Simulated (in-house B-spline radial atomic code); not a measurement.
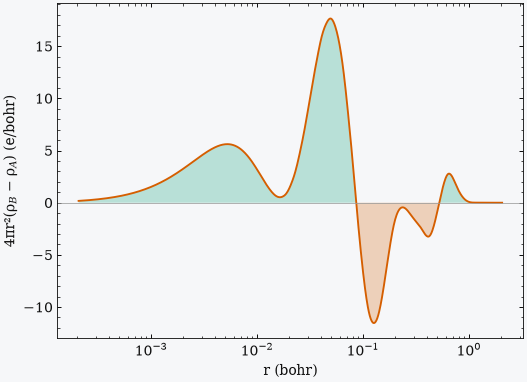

Bk⁸⁵⁺ (Z = 97, 12 electrons) was computed in two configurations: [He] 2s1 2p6 3s2 5f1 (open shells shared over both j by 2j + 1); [Ne] 3s1 6p1 (open shells shared over both j by 2j + 1). Method: Dirac-Hartree-Fock, average of configuration, Fermi nucleus, basis-set limit; computed with an in-house B-spline radial code.

The plot shows the radial density of run B less that of run A; on the logarithmic r axis, areas aren't charges.

Assign A and B and describe the change of the density.

A is [He] 2s1 2p6 3s2 5f1 (open shells shared over both j by 2j + 1); B is [Ne] 3s1 6p1 (open shells shared over both j by 2j + 1). B holds 1.4 electrons more than A where the difference is positive (most at r = 0.049 bohr) and 1.4 electrons fewer where it is negative (most at r = 0.13 bohr), with no net change. The energy of B less that of A is −19.02 keV.

Time and hardware: of two timed runs behind this, the shorter took 0.3 s of wall time and the longer 0.34 s, on one thread (processor not recorded).
